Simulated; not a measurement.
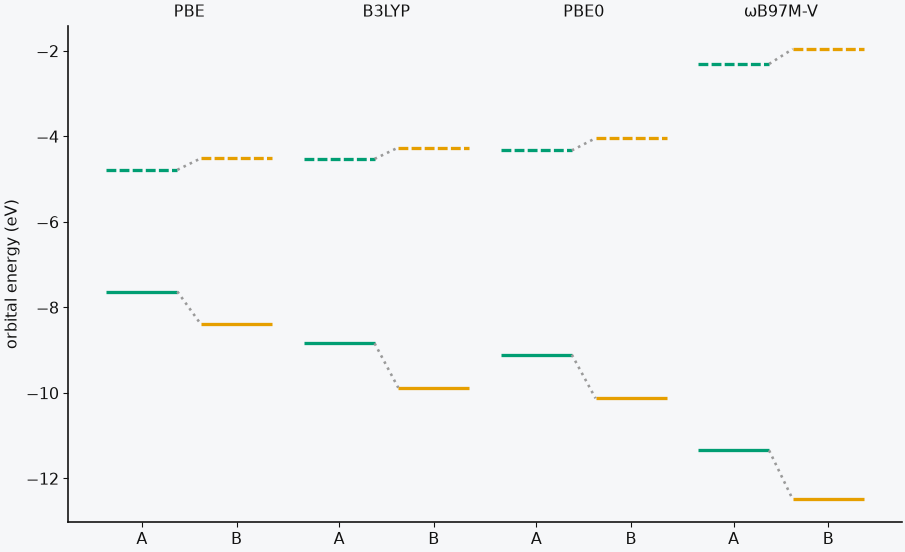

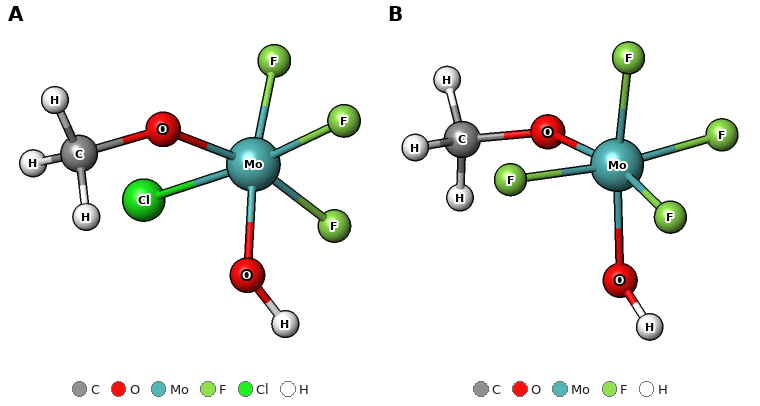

One change: A, CH₄ClF₃MoO₂ (SMILES C[O][Mo]([OH])([F])([F])([F])[Cl]), becomes B, CH₄F₄MoO₂ (SMILES C[O][Mo]([OH])([F])([F])([F])[F]). Cl on Mo is replaced by F. HOMO (solid) and LUMO (dashed) computed in def2-TZVPP at PBE0-D4/def2-TZVP geometries, both minima by their frequencies, gas phase.

Question: What does the change do to HOMO and LUMO?

Answer: PBE: the HOMO falls by 0.77 eV, the LUMO rises by 0.27 eV, and the separation goes from 2.85 to 3.89 eV. B3LYP: the HOMO falls by 1.04 eV, the LUMO rises by 0.27 eV, and the separation goes from 4.31 to 5.62 eV. PBE0: the HOMO falls by 1.02 eV, the LUMO rises by 0.29 eV, and the separation goes from 4.78 to 6.08 eV. ωB97M-V: the HOMO falls by 1.15 eV, the LUMO rises by 0.35 eV, and the separation goes from 9.04 to 10.54 eV.

Question: Do the functionals agree on the effect?

Answer: They agree on the direction for both levels; the HOMO shift lies between −1.15 and −0.77 eV and the LUMO shift between 0.27 and 0.35 eV, while the separations themselves differ by up to 6.6 eV between functionals.

Note: core potentials past krypton.
